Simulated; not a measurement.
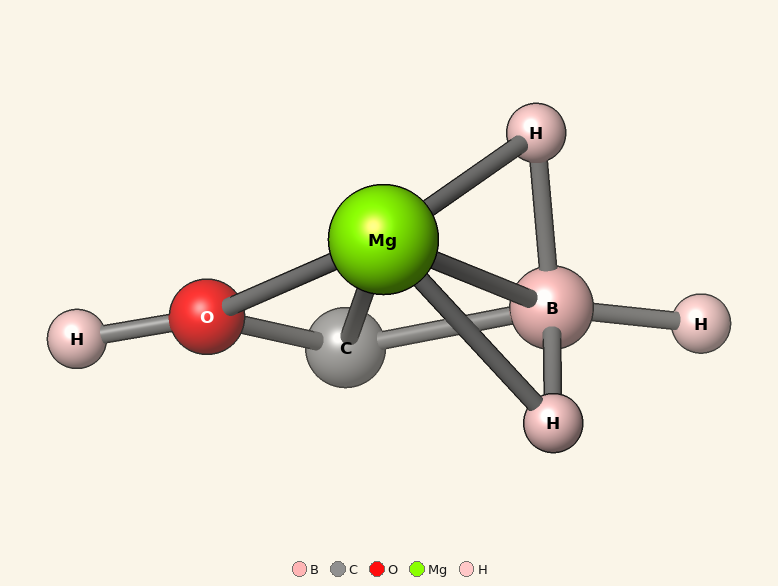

Distant atoms are faded towards the background colour. State: charge +1, singlet. The geometry was computed by an optimisation with PBE0-D4/def2-TZVP. No frequency run is at hand to confirm it as a minimum.

Which symmetry elements does this geometry have?

Answer. It has 1 mirror plane, so the point group is Cs. The group has 2 operations. The geometry is achiral, and symmetry allows a dipole moment.

The PBE0-D4/def2-TZVP run behind this (8 atoms in its input) took 13 s on 2 threads of Intel Xeon 6975P-C. The host was shared, so the time is rough. The program was a development build.
